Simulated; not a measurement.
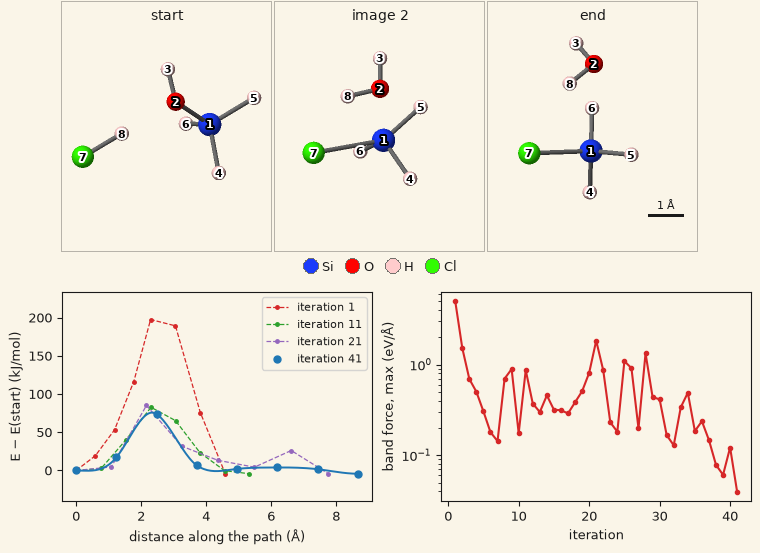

A search for the minimum-energy path of SiH5OCl by the nudged elastic band. Images are numbered from 0 (start) to 7 (end). The plot follows the band through its iterations. Style: ball-and-stick. Shown at a tilt.

Theory: RKS revPBE/def2-SVP. Settings: 6 movable images; no climbing image; force threshold 0.05 eV/Å; iteration limit 60; starting path through a guess of the saddle point.

Question: How did the profile develop, and is the result final?

Answer: The run is converged, with reservations. The band converged in 41 iterations. The largest component of the band force went from 5 to 0.039 eV/Å. No image climbed, so unless symmetry puts the highest image on the saddle point, the true maximum along this path can be higher. The first iteration put the highest image at 197.6 kJ/mol. Forward barrier 73.8 kJ/mol, backward barrier 78.0 kJ/mol, with image 2 at the top; the reaction energy is −4.2 kJ/mol.

The run took 3.9 min on 2 threads of Arm Neoverse V1 (shared host), peak memory 0.16 GiB.
